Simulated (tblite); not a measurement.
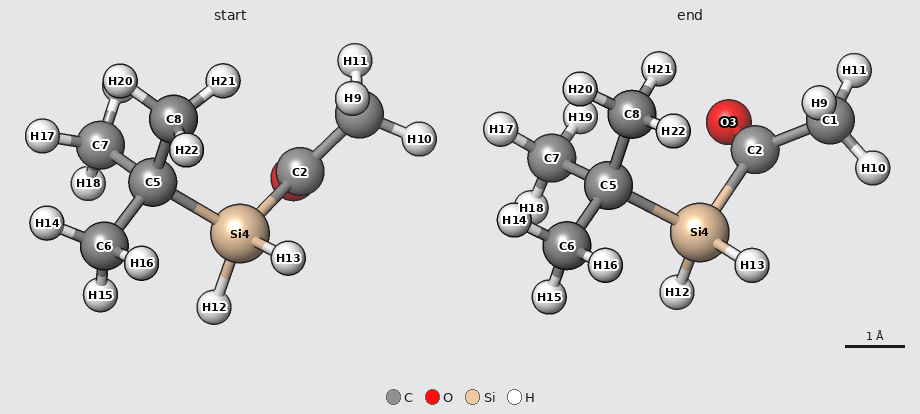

The structure of C$_{6}$H$_{14}$OSi before (left) and after (right) a relaxation, at one scale.

The picture is a ball-and-stick view, seen at a tilt.

Theory: GFN2-xTB geometry optimisation, gas phase in tblite. 

### Describe what moved and what it gained.

Over 159 geometry steps the energy falls by 17.3 kcal/mol. O3 moves most after the best rigid fit: 1.07 Å. By element the largest moves are O 1.07 Å, H 0.74 Å, C 0.38 Å, Si 0.13 Å. Near-neighbour distances that change, for instance: C2–Si4 1.822 → 1.926 Å, Si4–C5 1.855 → 1.921 Å, C6–H16 1.134 → 1.088 Å, Si4–H12 1.502 → 1.463 Å. Among the angles between lasting bonds that change: C1–C2–Si4 124.9° → 117.7°, C5–C6–H16 104.2° → 110.9°, C2–Si4–C5 113.5° → 106.9°. Among other motions, groups turn about C1–C2 by about 40°, C2–Si4 by about 25°, C5–C8 by about 20°.
